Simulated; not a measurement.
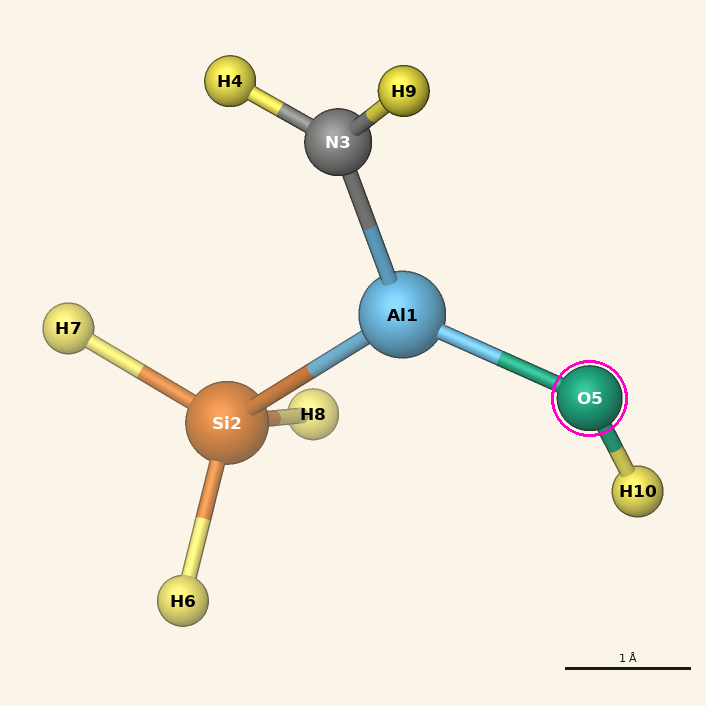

Orthographic view. Atoms fade into the background with distance from the viewer. Computed geometry: PBE0-D4/def2-TZVP optimisation.

Which atoms are bonded to the circled atom?

The circled atom is O5; it is bonded to Al1, H10.

Which atom is farthest from the viewer?

H8, 2.7 Å behind the mean position.

Which atom is nearest the viewer?

H9, 2.2 Å in front of the mean position.

What is the shortest path along bonds from the circled atom to H6?

O5–Al1–Si2–H6, 3 bonds; through space the two are 4.16 Å apart.

Cost: a run of the PBE0-D4/def2-TZVP calculation behind this (10 atoms in its input) took 47 s of wall time on 4 threads of Arm Neoverse V2. The host was shared, so the time is rough. The program was a development build.
